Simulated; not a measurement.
## Single-point calculation of Cu

Cu (2 atoms in the cell), computed with DFT, PBE, plane waves, PAW, no spin polarisation.

The structure was made by a generator, so it may or may not be a known phase. Figures and captions count atoms from 1; the log counts them from 0 in places.

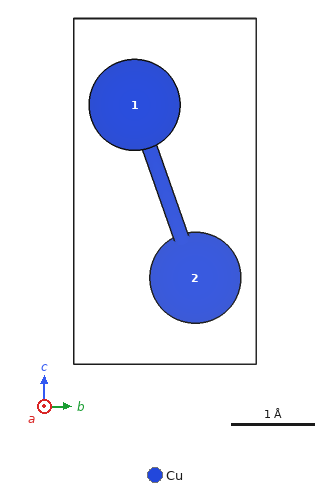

*The structure (ball-and-stick view of the cell of the calculation, along the a axis; atoms are numbered from 1 in the order of the input). An atom can appear more than once, as a periodic image.*

Near neighbours in the periodic cell (some may lie outside the picture): Cu has 12 Cu at 2.56 to 2.57 Å.

Input:
```yaml
crystal:
  lattice:
    - [2.563096058, 0.0, 0.0]
    - [-1.281548029, 2.2197062986, 0.0]
    - [0.0, 0.0, 4.2100187601]
  atoms:
    - { symbol: Cu, position: [0.6666666667, 0.3333333333, 0.75] }
    - { symbol: Cu, position: [0.3333333333, 0.6666666667, 0.25] }
basis:
  ecutwfc: 420
kpoints:
  mp_grid: { grid: [24, 24, 14] }
hamiltonian:
  xc: pbe
scf:
  occupations: { method: fermi_dirac, width: 0.025 }
  lower_state_search: light
output:
  forces: true
  eigenvalues: true
  stress: true
```

Machine: 1 thread of Intel Xeon @ 2.50GHz (Skylake/Cascade Lake), 189 GiB of memory available, shared host.

Run as:
```bash
dft run input.yaml --threads 1 --pin off --max-ram 2560MiB --backend cpu --events-out ev --progress --plain --runs-dir out
```

Log:
```
Engine: dft, x86_64-unknown-linux-gnu
Pseudopotentials: kind: paw
Pseudopotential: Cu, paw, valence charge 19, recommended cutoff 420 eV (normal), Cu.paw
Functional definition: PBE
  parameter kappa = 0.804
  parameter beta = 0.06672455060314922
  exchange = pbe_x(kappa = kappa, mu = beta*pi^2/3)
  correlation = pbe_c(beta = beta)
Crystal: 2 atoms, lattice volume = 23.952 Å³
Basis set: ecut = 420 eV, 465 PW (Γ), exchange–correlation on 36×36×60 points (8 copies of the dense FFT grid, shifted against one another)
Bands: 23, of which v1, the nominal top of the filled ones, is band 19 counted from 1 (18 counted from 0)
Symmetry: 24 space group operations
Space group: P63/mmc (ITA 194), of the structure as read, at distance tolerance 2.9e-5 Å
k-points: 488 of 8064
Non-local potential: Cu, projectors of the file, l = 0: 3, l = 1: 2, l = 2: 3, l = 3: 1
PAW form: soft (Blöchl's): semilocal exchange-correlation on the pseudo side does not see the compensation charge
PAW one-centre angular grid: Cu, 590 points (default); XC on 64 Gauss nodes
Initial density: superposition of atomic densities (neutral atoms: chi_scale 0, normalization atom), corrected by the library's trained network
Initial wavefunctions: pseudopotential atomic-orbital guess
Functional: x = pbe(κ = 0.804, μ = 0.2195149727645171), c = pbe(β = 0.06672455060314922)
SCF iter   1: F=—  HF=-13250.332339 eV  |F-HF|=—  |Δ(HF+E_count)|=         —  Δρ=1.28e-3  dr2=1.28e-4  ethr=1.77e-3  ⟨swp⟩=5.1  Hψ=42884  notcnv=0
preconditioner: auto → none  [metal: Δε(μ)=0.011 eV  Ē_g=10.722 eV  σ=0.025 eV  W_gap=0.11  n_scr=8 (ndim 8)  ℏωp=35.6 eV  f_vac=0.000  D(μ)=0.66/eV (n_scr^D=2)  sad-step TF]
SCF iter   2: F=—  HF=-13250.332687 eV  |F-HF|=—  |Δ(HF+E_count)|=   3.48e-4  Δρ=8.36e-4  dr2=7.12e-5  ethr=3.37e-7  ⟨swp⟩=3.1  Hψ=28038  notcnv=0
SCF iter   3: F=—  HF=-13250.332753 eV  |F-HF|=—  |Δ(HF+E_count)|=   6.64e-5  Δρ=3.62e-4  dr2=1.48e-5  ethr=1.87e-7  ⟨swp⟩=2.0  Hψ=16523  notcnv=0
SCF iter   4: F=—  HF=-13250.332751 eV  |F-HF|=—  |Δ(HF+E_count)|=   2.35e-6  Δρ=2.83e-5  dr2=7.73e-8  ethr=3.91e-8  ⟨swp⟩=2.0  Hψ=16276  notcnv=0
iter 5 did not close the SCF: its close was put off for the readings that it lacked (scf_convergence_deferred on its scf_iter line)
SCF iter   5: F=-13250.332751 eV  HF=-13250.332751 eV  |F-HF|=8.11e-9  |Δ(HF+E_count)|=   1.69e-8  Δρ=1.07e-5  dr2=5.77e-9  ethr=2.03e-10  ⟨swp⟩=2.4  Hψ=19250  notcnv=0
SCF iter   6: F=-13250.332751 eV  HF=-13250.332751 eV  |F-HF|=1.82e-12  |Δ(HF+E_count)|=   1.16e-8  Δρ=5.45e-7  dr2=3.08e-11  ethr=1.52e-11  ⟨swp⟩=2.5  Hψ=36519  notcnv=0
SCF 1 converged in 6 iterations: F = -13250.332751 eV  dr2 = 3.08e-11
  greatest PAW one-centre occupation: 1.000 electrons in one spin orbital (limit 2), on the Cu atom at site 1 (counted from 0), in its partial waves of l = 0
SCF converged after 6 iterations
Free energy (F): -13250.332751 eV
Harris-Foulkes:  -13250.332751 eV  (|F-HF|=1.82e-12)
Internal energy: -13250.331394 eV  (E = F + TS)
E sigma→0 (E₀):  -13250.332072 eV
Entropy (-TS):   -0.001357 eV (-0.678 meV/atom)
Fermi energy:    16.455386 eV
--- Per-component energies (eV) ---
  E_band       = -728.354681
  E_kinetic    = 599.580349
  E_local      = -8152.838520  (includes V_loc(G=0)·N_el)
  E_nonlocal   = 779.972274
  E_hartree    = 3590.051507
  E_xc         = -178.928642
  E_vxc        = -230.890770  (∫ρ·V_xc dr)
  E_paw        = -3326.076660  (= ΣΔE_a)
  E_vpaw       = -904.282081  (= ΣTr[D̂ρ^β])
  E_aug_tail   = 0.000481  (compensation charges beyond the density's cutoff)
  E_ewald      = -6562.092183
  E_smearing   = -0.001357  (= −TS)
  E_closure    = 0.000000  (closes the sum)
  Σ components = -13250.332751   (vs F -13250.332751, Δ=0.00e0)
--- Forces (eV/Å), atoms counted from 1 ---
  atom   1  Cu    -0.00000000     0.00000000     0.00000000
  atom   2  Cu     0.00000000    -0.00000000     0.00000000
  max |Σ_I F_I| component: 2.31e-18 eV/Å
--- Stress (GPa, compression-positive) ---
        0.090698       0.000000       0.000000
        0.000000       0.090698       0.000000
        0.000000       0.000000      -0.456730
  P = ⅓ Tr σ = -0.0918 GPa (-0.918 kbar)
--- Band table (eV; the first three rows and the last of 488) ---
  k-point 0: bands = ["-96.0655", "-96.0531", "-53.4786", "-53.3969", "-53.3969", "-53.3821", "-53.3821", "-53.3788", "7.1656", "11.4452", "13.4882", "13.5677", "13.5677", "13.7684", "13.7684", "14.0693", "14.0693", "14.7928", "14.7928", "15.4099", "20.0733", "37.7845", "37.9935"]
  k-point 1: bands = ["-96.0654", "-96.0532", "-53.4774", "-53.3967", "-53.3967", "-53.3823", "-53.3823", "-53.3800", "7.2114", "11.4165", "13.4794", "13.5590", "13.5590", "13.7597", "13.7597", "14.0898", "14.0898", "14.7903", "14.7903", "15.1808", "20.4197", "37.7907", "38.0391"]
  k-point 2: bands = ["-96.0649", "-96.0537", "-53.4737", "-53.3962", "-53.3962", "-53.3838", "-53.3829", "-53.3829", "7.3482", "11.3192", "13.4539", "13.5385", "13.5385", "13.7349", "13.7349", "14.1452", "14.1452", "14.6616", "14.7817", "14.7817", "21.3010", "37.6235", "37.8367"]
  k-point 487: bands = ["-96.0495", "-96.0495", "-53.4627", "-53.4627", "-53.4451", "-53.4451", "-53.4007", "-53.4007", "12.6370", "12.6370", "12.7444", "12.7444", "13.2487", "13.2487", "14.0481", "14.0481", "14.8223", "14.8223", "20.4943", "20.4943", "21.9594", "21.9594", "23.2436"]
```

Summary:

- outcome: converged
- space group (tolerance 0.01 Å): P6₃/mmc (194)
- electrons treated: 38
- free energy: −13250.3328 eV
- Fermi energy: 16.455 eV
- gap on the k-point mesh: none (metallic)
- pressure: −0.09 GPa
- largest force (length of the vector): under 0.001 eV/Å
- wall time: 23 s
- peak memory: 0.5 GiB

Remarks:

Settings chosen away from the usual ones: scf.occupations.width set to 0.025 (from 0.15); scf.lower_state_search set to light.
